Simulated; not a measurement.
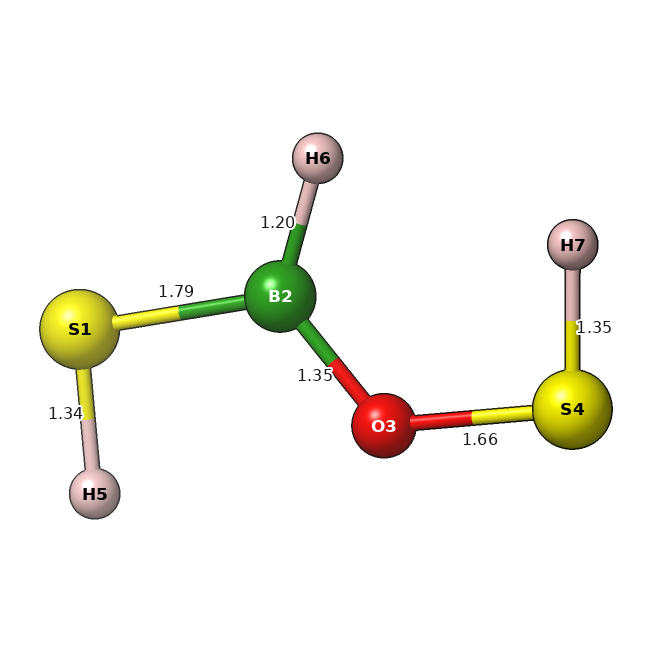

The numbers beside the sticks are distances in Å. Sticks don't show bond order. The computed structure is the end point of a PBE0-D4/def2-TZVP optimisation. No frequency run is at hand to confirm it as a minimum.

Question: Assign a bond order to each marked bond.

Answer: S1–B2 single; S1–H5 single; B2–O3 single; B2–H6 single; O3–S4 single; S4–H7 single.

Question: Give the structure as SMILES.

Answer: SBOS

Time and hardware: the PBE0-D4/def2-TZVP relaxation behind this (7 atoms in its input) took 23 s of wall time on 2 threads of Arm Neoverse V2. The host was shared, so the time is rough. The program was a development build.
